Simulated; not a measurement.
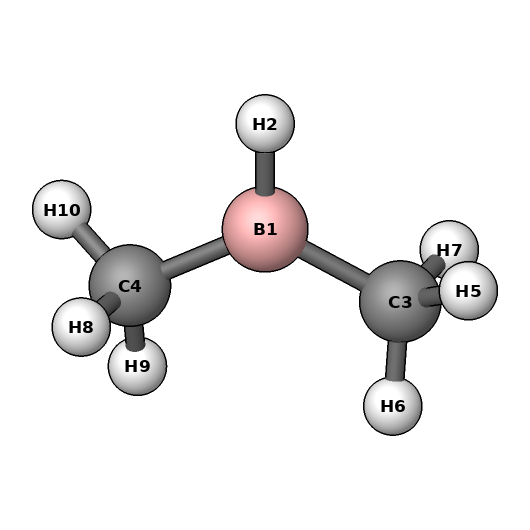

The questions are on Mulliken charges. Computed geometry: PBE0-D4/def2-TZVP optimisation. Level of theory: RKS PBE0-D4/def2-TZVP.

List the Mulliken charges.

| atom | value (e) |
| --- | --- |
| B1 | 0.06 |
| H2 | 0.00 |
| C3 | −0.44 |
| C4 | −0.44 |
| H5 | 0.14 |
| H6 | 0.13 |
| H7 | 0.14 |
| H8 | 0.14 |
| H9 | 0.13 |
| H10 | 0.14 |

Mulliken values depend strongly on the basis set and can even reverse the polarity of a bond.

The PBE0-D4/def2-TZVP vibrational analysis behind this (10 atoms in its input) needed 75 s on 8 threads of Intel Xeon at 2.5 GHz. The host was shared with other jobs. The program was a development build.
